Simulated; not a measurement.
## WH7F: geometry relaxation

System: WH7F.
Method: RKS B3LYP/def2-mTZVP.

The input holds or restrains some coordinates. It belongs to a series of runs on one base structure; here: pulled along the bonds that form and break, towards end A. Figures and captions count atoms from 1; the log counts them from 0 in places.

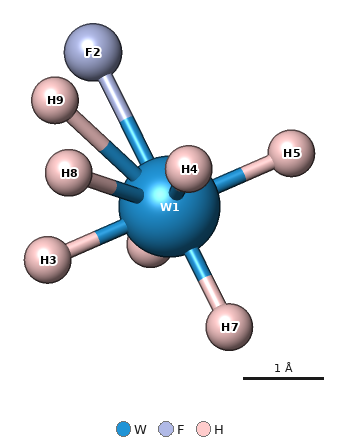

*The input geometry (ball-and-stick view, seen at a tilt; atoms are numbered from 1 in the order of the input). Sticks mark near contacts.*

## Results in brief

```tsv
quantity	value
outcome	converged under the restraints of the input
total energy	−4655.6180 eV
mean-field energy	−4655.6180 eV
largest force (length of the vector) at the end, held atoms and coordinates included	1.388 eV/Å
hardware	1 thread of Arm Neoverse V1, 24 GiB of memory available, shared host
wall time	52 s
peak memory	0.14 GiB
```

## Input file
```yaml
crystal:
  periodic: [false, false, false]
  atoms:
    - { symbol: W, position_ang: [0.0, 0.0, 0.0] }
    - { symbol: F, position_ang: [0.0, 0.0, 2.2] }
    - { symbol: H, position_ang: [1.72, 0.0, 0.0] }
    - { symbol: H, position_ang: [0.0, 1.72, 0.0] }
    - { symbol: H, position_ang: [-1.72, 0.0, 0.0] }
    - { symbol: H, position_ang: [0.0, -1.72, 0.0] }
    - { symbol: H, position_ang: [0.0, 0.0, -1.72] }
    - { symbol: H, position_ang: [1.3275, 1.3829, 0.637] }
    - { symbol: H, position_ang: [0.9769, 1.0177, 1.6302] }
basis:
  gaussian: { orbitals: def2-mTZVP }
hamiltonian:
  xc: b3lyp
relax:
  f_tol: 0.15
  max_steps: 25
  restrain:
    - { distance: [0, 7], at: 2.92, k: 30.0 }
    - { distance: [8, 1], at: 2.12, k: 30.0 }
    - { distance: [0, 1], at: 1.85, k: 30.0 }
    - { distance: [8, 7], at: 0.66, k: 30.0 }
```

Command:
```bash
dft run input.yaml --threads 1 --pin off --max-ram 2048MiB --backend cpu --events-out ev --progress --plain --runs-dir out
```

## Log
```
The last accepted step is kept in [file] (removed where the run ends without a failure and the disk answers)
Engine: dft, aarch64-unknown-linux-gnu
Functional definition: B3LYP
  parameter a0 = 0.2
  parameter ax = 0.72
  parameter ac = 0.81
  exchange = (1 - a0 - ax)*slater_x + ax*b88_x + a0*exact_x
  correlation = (1 - ac)*vwn_rpa_c + ac*lyp_c
877 factors; integrals over basis functions are off by at most 5.8e-4 eV
mean field evaluation 1: about -4646.5263 eV, gradient 4.2e1 eV
mean field evaluation 2: about -4523.3644 eV, gradient 2.6e2 eV
mean field evaluation 4: about -4649.4946 eV, gradient 1.5e1 eV
mean field evaluation 8: about -4649.9419 eV, gradient 2.7e-1 eV
mean field evaluation 16: about -4649.9422 eV, gradient 5.7e-4 eV
mean field -4649.94224732 eV, -170.8822257449 hartree, gradient 5.9e-5 eV, S^2 0.000000; 0 other end points of the search recorded, 0 dependent functions left out
the calculation of the forces begins
reference -4649.94251138 eV, -170.8822354491 hartree; 15, 15 occupied and 61, 61 virtual orbitals, 877 factors
relax step   1: F+E_penalty+E_count = -4649.94224732 eV  Δ(F+E_penalty+E_count) = +0.000e0 eV  max|allowed force component| = 6.679e0 eV/Å  E_restraint = 22.46411009 eV  max|allowed force component, restraints' pulls added| = 2.184e1 eV/Å  Δτ_max = 0.0000 Å  (33 SCF iters, accepted)
  distance W 0 - H 7 = 2.0200 Å
  distance H 8 - F 1 = 1.5214 Å
  distance W 0 - F 1 = 2.2000 Å
  distance H 8 - H 7 = 1.1148 Å
these checks for a lower state are left out or cut short: starts, cluster_reference, orbital_swaps, neighbouring_geometries, increment
877 factors; integrals over basis functions are off by at most 8.4e-4 eV
mean field -4650.55699264 eV, -170.9048172186 hartree, gradient 3.0e-5 eV, S^2 0.000000; 0 other end points of the search recorded, 0 dependent functions left out
[... from here on the field's lines of each further geometry are left out, up to the last ...]
relax step   2: F+E_penalty+E_count = -4650.55699264 eV  Δ(F+E_penalty+E_count) = -6.147e-1 eV  max|allowed force component| = 8.477e0 eV/Å  E_restraint = 9.64443534 eV  max|allowed force component, restraints' pulls added| = 1.320e1 eV/Å  Δτ_max = 0.1948 Å  (48 SCF iters, accepted)
relax step   3: F+E_penalty+E_count = -4652.11820836 eV  Δ(F+E_penalty+E_count) = -1.561e0 eV  max|allowed force component| = 3.114e0 eV/Å  E_restraint = 2.33430157 eV  max|allowed force component, restraints' pulls added| = 6.939e0 eV/Å  Δτ_max = 0.1947 Å  (49 SCF iters, accepted)
relax step   4: F+E_penalty+E_count = -4653.22612264 eV  Δ(F+E_penalty+E_count) = -1.108e0 eV  max|allowed force component| = 2.078e0 eV/Å  E_restraint = 0.35079591 eV  max|allowed force component, restraints' pulls added| = 2.789e0 eV/Å  Δτ_max = 0.1947 Å  (41 SCF iters, accepted)
relax step   5: F+E_penalty+E_count = -4654.55322358 eV  Δ(F+E_penalty+E_count) = -1.327e0 eV  max|allowed force component| = 1.639e0 eV/Å  E_restraint = 0.05183715 eV  max|allowed force component, restraints' pulls added| = 1.639e0 eV/Å  Δτ_max = 0.1947 Å  (38 SCF iters, accepted)
relax step   6: F+E_penalty+E_count = -4655.34526203 eV  Δ(F+E_penalty+E_count) = -7.920e-1 eV  max|allowed force component| = 1.777e0 eV/Å  E_restraint = 0.08323497 eV  max|allowed force component, restraints' pulls added| = 9.049e-1 eV/Å  Δτ_max = 0.1981 Å  (36 SCF iters, accepted)
relax step   7: F+E_penalty+E_count = -4655.54029107 eV  Δ(F+E_penalty+E_count) = -1.950e-1 eV  max|allowed force component| = 1.727e0 eV/Å  E_restraint = 0.14058248 eV  max|allowed force component, restraints' pulls added| = 2.204e0 eV/Å  Δτ_max = 0.1960 Å  (33 SCF iters, accepted)
relax step   8: F+E_penalty+E_count = -4655.60168247 eV  Δ(F+E_penalty+E_count) = -6.139e-2 eV  max|allowed force component| = 1.824e0 eV/Å  E_restraint = 0.03924234 eV  max|allowed force component, restraints' pulls added| = 8.249e-1 eV/Å  Δτ_max = 0.1768 Å  (35 SCF iters, accepted)
relax step   9: F+E_penalty+E_count = -4655.61694300 eV  Δ(F+E_penalty+E_count) = -1.526e-2 eV  max|allowed force component| = 1.272e0 eV/Å  E_restraint = 0.04757973 eV  max|allowed force component, restraints' pulls added| = 1.765e-1 eV/Å  Δτ_max = 0.0588 Å  (32 SCF iters, accepted)
relax step  10: F+E_penalty+E_count = -4655.63679050 eV  Δ(F+E_penalty+E_count) = -1.985e-2 eV  max|allowed force component| = 7.186e-1 eV/Å  E_restraint = 0.09445927 eV  max|allowed force component, restraints' pulls added| = 1.789e0 eV/Å  Δτ_max = 0.0968 Å  (30 SCF iters, rejected (line search))
relax step  11: F+E_penalty+E_count = -4655.60432429 eV  Δ(F+E_penalty+E_count) = +1.262e-2 eV  max|allowed force component| = 1.374e0 eV/Å  E_restraint = 0.03943752 eV  max|allowed force component, restraints' pulls added| = 6.129e-1 eV/Å  Δτ_max = 0.0420 Å  (30 SCF iters, rejected (line search))
the calculation of the forces begins
reference -4655.61803085 eV, -171.0908069426 hartree; 15, 15 occupied and 61, 61 virtual orbitals, 877 factors
relax step  12: F+E_penalty+E_count = -4655.61776679 eV  Δ(F+E_penalty+E_count) = -8.238e-4 eV  max|allowed force component| = 1.327e0 eV/Å  E_restraint = 0.04636116 eV  max|allowed force component, restraints' pulls added| = 1.879e-2 eV/Å  Δτ_max = 0.0210 Å  (30 SCF iters, accepted)
```

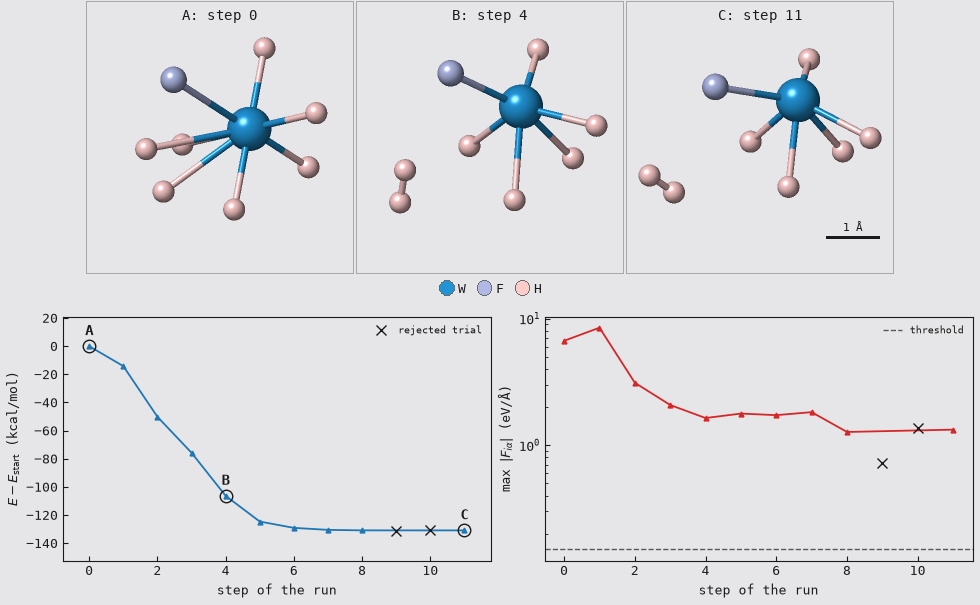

*Frames of the restrained relaxation (ball-and-stick view, seen at a tilt) above the curves, on which the letters mark them (the first geometry is step 0 here and step 1 in the log).*

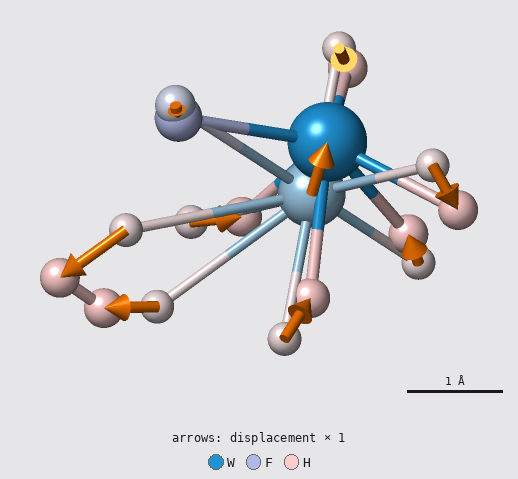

*Start (faint) and end (solid) with the displacements as orange arrows, at true length (ball-and-stick view, seen at a tilt). The two geometries are laid on each other by the best rigid fit.*

H9 moves most after the best rigid fit: 0.86 Å. Largest moves by element: H 0.86 Å, W 0.63 Å, F 0.18 Å. Among the contacts that change: W1–H9 2.156 → 3.213 Å, W1–H8 2.020 → 2.937 Å, H8–H9 1.115 → 0.706 Å, W1–F2 2.200 → 1.873 Å. New bonds form: H8–H9 (1.11 → 0.71 Å). Bonds break: W1–H8 (2.02 → 2.94 Å), W1–H9 (2.16 → 3.21 Å). Among the angles that change: H3–W1–H5 180.0° → 122.0°, F2–W1–H7 180.0° → 147.3°, F2–W1–H6 90.0° → 120.8°. The energy falls by 130.9 kcal/mol in 11 geometry steps. The largest force component goes from 6.7 to 1.3 eV/Å. The line search rejected the trial steps at points 9, 10 (counted from 0) and went back. (Atoms are counted from 1 in the order of the input.)

```
  distance W 0 - H 7 = 2.9369 Å
  distance H 8 - F 1 = 2.1336 Å
  distance W 0 - F 1 = 1.8727 Å
  distance H 8 - H 7 = 0.7059 Å
877 factors; integrals over basis functions are off by at most 2.0e-3 eV
mean field -4655.61776679 eV, -171.0907972385 hartree, gradient 1.4e-5 eV, S^2 0.000000; 1 other end points of the search recorded, 0 dependent functions left out
the calculation of the forces begins
reference -4655.61803085 eV, -171.0908069426 hartree; 15, 15 occupied and 61, 61 virtual orbitals, 877 factors
Total energy: -4655.61803085 eV, -171.0908069426 hartree
Atom 0 at    -0.390944    -0.396862     0.309041 Å, force    -0.529729    -0.532976    -0.760908 eV/Å
Atom 1 at     0.098629     0.085494     2.051049 Å, force    -0.101868    -0.115266     0.672750 eV/Å
Atom 2 at     1.153704    -0.043834    -0.186168 Å, force    -0.000617    -0.004576    -0.011082 eV/Å
Atom 3 at    -0.064142     1.144520    -0.211295 Å, force     0.008838     0.001249     0.000120 eV/Å
Atom 4 at    -1.764868     0.310947    -0.429185 Å, force    -0.002937    -0.003999     0.001002 eV/Å
Atom 5 at     0.292388    -1.776910    -0.442913 Å, force     0.002452     0.003069     0.000706 eV/Å
Atom 6 at    -0.149153    -0.170900    -1.363482 Å, force     0.006324     0.006484    -0.015578 eV/Å
Atom 7 at     1.555588     1.632167     1.157337 Å, force     0.306998     0.382179    -1.214062 eV/Å
Atom 8 at     1.573198     1.615977     1.862815 Å, force     0.310538     0.263837     1.327052 eV/Å
Dipole moment:    -0.371458    -0.367177     0.149741 e Å
```

## Trajectory as extended XYZ (Å, eV, eV/Å), 12 frames, from step=1 to step=12
```
9
Properties=species:S:1:pos:R:3:forces:R:3 step=1 energy=-4649.94225
W     0.0000    0.0000    0.0000    1.6040   1.4174   6.6792
F     0.0000    0.0000    2.2000    0.1839   0.2233  -1.2760
H     1.7200    0.0000    0.0000    1.9525  -1.0974  -1.4366
H     0.0000    1.7200    0.0000   -1.1826   2.0039  -1.5076
H    -1.7200    0.0000    0.0000   -1.0924  -0.1630  -0.9605
H     0.0000   -1.7200    0.0000   -0.2366  -1.0491  -0.9926
H     0.0000    0.0000   -1.7200    0.1161   0.1073   0.1022
H     1.3275    1.3829    0.6370   -0.9918  -0.9745   1.1710
H     0.9769    1.0177    1.6302   -0.3531  -0.4679  -1.7792
9
Properties=species:S:1:pos:R:3:forces:R:3 step=2 energy=-4650.55699
W    -0.0923   -0.0983    0.0686    3.8964   3.7104   8.4769
F    -0.0625   -0.0648    2.1567   -0.9749  -0.9967  -1.3930
H     1.7317   -0.0127   -0.0147    0.1801  -0.6431  -1.9816
H    -0.0135    1.7317   -0.0155   -0.8177   0.1898  -2.0466
H    -1.7386   -0.0027   -0.0097   -2.1765   0.5605  -1.7645
H    -0.0034   -1.7387   -0.0101    0.3697  -2.2926  -1.8061
H     0.0004    0.0003   -1.7132   -0.2154  -0.2295   0.9790
H     1.4234    1.4835    0.7735   -1.1662  -1.1768   1.4891
H     1.0592    1.1024    1.5116    0.9045   0.8779  -1.9531
9
Properties=species:S:1:pos:R:3:forces:R:3 step=3 energy=-4652.11821
W    -0.1649   -0.1819    0.2165    3.0173   3.1141   3.0974
F    -0.1512   -0.1572    2.1256   -0.6313  -0.6300   0.3912
H     1.7144   -0.0173   -0.0646   -1.6223  -0.2998  -1.3783
H    -0.0234    1.7137   -0.0665   -0.4703  -1.6844  -1.4680
H    -1.7851    0.0216   -0.0602   -1.2867   0.9913  -1.6049
H     0.0149   -1.7906   -0.0616    0.8278  -1.5975  -1.7417
H    -0.0098   -0.0104   -1.6711   -0.4950  -0.5382   1.7444
H     1.5285    1.5937    0.8949    0.2513   0.2618   0.1607
H     1.1811    1.2289    1.4341    0.4092   0.3827   0.7992
9
Properties=species:S:1:pos:R:3:forces:R:3 step=4 energy=-4653.22612
W    -0.2111   -0.2337    0.2704    1.3485   1.5496   0.1092
F    -0.1615   -0.1672    2.1320   -0.1557  -0.1475   1.3458
H     1.6178   -0.0230   -0.1210   -1.9750  -0.0304  -0.7451
H    -0.0373    1.6126   -0.1278   -0.1351  -2.0781  -0.7979
H    -1.8142    0.0767   -0.1311   -0.4861   0.9671  -1.1355
H     0.0618   -1.8305   -0.1396    0.8778  -0.7313  -1.2896
H    -0.0383   -0.0415   -1.5970   -0.3341  -0.4008   1.5348
H     1.6370    1.7072    1.0100    0.7603   0.7884  -0.1368
H     1.2503    1.3001    1.4514    0.0992   0.0830   1.1152
9
Properties=species:S:1:pos:R:3:forces:R:3 step=5 energy=-4654.55322
W    -0.2564   -0.2762    0.3120    0.1774   0.2572  -0.9766
F    -0.1208   -0.1249    2.1718    0.1134   0.0982   1.1493
H     1.4461   -0.0060   -0.1869   -1.5938   0.0010  -0.2493
H    -0.0291    1.4311   -0.1980   -0.0322  -1.6389  -0.2891
H    -1.8197    0.1768   -0.2243    0.2014   0.5880  -0.6055
H     0.1536   -1.8426   -0.2458    0.5501   0.1289  -0.6857
H    -0.0592   -0.0709   -1.4794   -0.1824  -0.2323   0.9513
H     1.6920    1.7634    1.0933    1.0079   1.0548  -0.4610
H     1.2978    1.3498    1.5044   -0.2418  -0.2570   1.1665
9
Properties=species:S:1:pos:R:3:forces:R:3 step=6 energy=-4655.34526
W    -0.3008   -0.3162    0.3638   -0.3268  -0.3224  -1.7771
F    -0.0608   -0.0708    2.2146    0.1839   0.1558   0.9071
H     1.2630   -0.0001   -0.2443   -0.6306  -0.0814   0.1654
H    -0.0276    1.2448   -0.2654   -0.0788  -0.6321   0.1463
H    -1.7685    0.2744   -0.3249    0.3169   0.1012  -0.0946
H     0.2449   -1.7906   -0.3558    0.0919   0.3319  -0.0993
H    -0.0803   -0.1014   -1.3625   -0.1895  -0.2200   0.2986
H     1.6814    1.7523    1.0934    0.6292   0.6619  -0.4178
H     1.3533    1.4081    1.6283    0.0039   0.0053   0.8714
9
Properties=species:S:1:pos:R:3:forces:R:3 step=7 energy=-4655.54029
W    -0.3302   -0.3435    0.3591   -0.5142  -0.5179  -1.7271
F    -0.0106   -0.0267    2.1847    0.1860   0.1599   0.8248
H     1.2002   -0.0149   -0.2520   -0.2139  -0.0463   0.2023
H    -0.0435    1.1820   -0.2788   -0.0377  -0.2100   0.1847
H    -1.7428    0.3053   -0.3767    0.1526  -0.0242   0.0445
H     0.2723   -1.7625   -0.4094   -0.0232   0.1601   0.0541
H    -0.1324   -0.1611   -1.3551   -0.0896  -0.0918   0.1356
H     1.6494    1.7205    1.0994    0.2163   0.2289   0.2469
H     1.4421    1.5014    1.7760    0.3238   0.3413   0.0343
9
Properties=species:S:1:pos:R:3:forces:R:3 step=8 energy=-4655.60168
W    -0.3911   -0.3967    0.3198   -0.3533  -0.4226  -0.9047
F     0.1033    0.0497    2.0731   -0.0771  -0.0777   0.6212
H     1.1596   -0.0474   -0.1740   -0.0659  -0.0130   0.0521
H    -0.0673    1.1421   -0.2136    0.0230  -0.0198   0.0481
H    -1.7460    0.3304   -0.4235   -0.0820   0.0087  -0.0023
H     0.2776   -1.7670   -0.4484    0.0126  -0.0824  -0.0168
H    -0.1309   -0.1695   -1.3567   -0.0463  -0.0225   0.0613
H     1.5616    1.6405    1.1378    0.3770   0.3959  -1.6831
H     1.5377    1.6186    1.8326    0.2119   0.2334   1.8242
9
Properties=species:S:1:pos:R:3:forces:R:3 step=9 energy=-4655.61694
W    -0.3835   -0.4014    0.3066   -0.6653  -0.5472  -0.6412
F     0.0833    0.0997    2.0493   -0.0719  -0.1253   0.6868
H     1.1603   -0.0443   -0.1843    0.0179   0.0011  -0.0530
H    -0.0592    1.1410   -0.2090    0.0051   0.0104  -0.0121
H    -1.7602    0.3103   -0.4206    0.0059  -0.0103  -0.0104
H     0.2945   -1.7812   -0.4531    0.0193   0.0062   0.0028
H    -0.1600   -0.1711   -1.3629    0.0684   0.0177  -0.0877
H     1.5491    1.6387    1.1577    0.2884   0.4042  -1.1573
H     1.5801    1.6089    1.8635    0.3322   0.2432   1.2721
9
Properties=species:S:1:pos:R:3:forces:R:3 step=10 energy=-4655.63679 accepted=F
W    -0.3969   -0.4025    0.3068   -0.3737  -0.4765  -0.7186
F     0.1113    0.0852    2.0435   -0.1609  -0.1701   0.6290
H     1.1472   -0.0462   -0.1888    0.0017  -0.0040   0.0142
H    -0.0667    1.1421   -0.1993   -0.0091  -0.0017  -0.0171
H    -1.7708    0.3111   -0.4205   -0.0286   0.0134  -0.0327
H     0.2896   -1.7747   -0.4547   -0.0036  -0.0193   0.0091
H    -0.1397   -0.1658   -1.3625   -0.0601   0.0051   0.0126
H     1.6109    1.5674    1.1532    0.3697   0.3310  -0.1619
H     1.5194    1.6840    1.8695    0.2644   0.3221   0.2655
9
Properties=species:S:1:pos:R:3:forces:R:3 step=11 energy=-4655.60432 accepted=F
W    -0.3946   -0.3935    0.3107   -0.4908  -0.5920  -1.1182
F     0.1017    0.0858    2.0411   -0.0391  -0.0443   0.9210
H     1.1446   -0.0643   -0.2178    0.0167   0.0532   0.0967
H    -0.0685    1.1450   -0.2179    0.0545   0.0180   0.0397
H    -1.7726    0.3112   -0.4220   -0.0233  -0.0088  -0.0273
H     0.3002   -1.7746   -0.4253   -0.0213  -0.0273  -0.0110
H    -0.1344   -0.1593   -1.3617   -0.1142  -0.0397  -0.0014
H     1.5558    1.6281    1.1678    0.3062   0.3614  -1.2739
H     1.5721    1.6221    1.8723    0.3112   0.2795   1.3745
9
Properties=species:S:1:pos:R:3:forces:R:3 step=12 energy=-4655.61777
W    -0.3909   -0.3969    0.3090   -0.5297  -0.5330  -0.7609
F     0.0986    0.0855    2.0510   -0.1019  -0.1153   0.6727
H     1.1537   -0.0438   -0.1862   -0.0006  -0.0046  -0.0111
H    -0.0641    1.1445   -0.2113    0.0088   0.0012   0.0001
H    -1.7649    0.3109   -0.4292   -0.0029  -0.0040   0.0010
H     0.2924   -1.7769   -0.4429    0.0025   0.0031   0.0007
H    -0.1492   -0.1709   -1.3635    0.0063   0.0065  -0.0156
H     1.5556    1.6322    1.1573    0.3070   0.3822  -1.2141
H     1.5732    1.6160    1.8628    0.3105   0.2638   1.3271
```
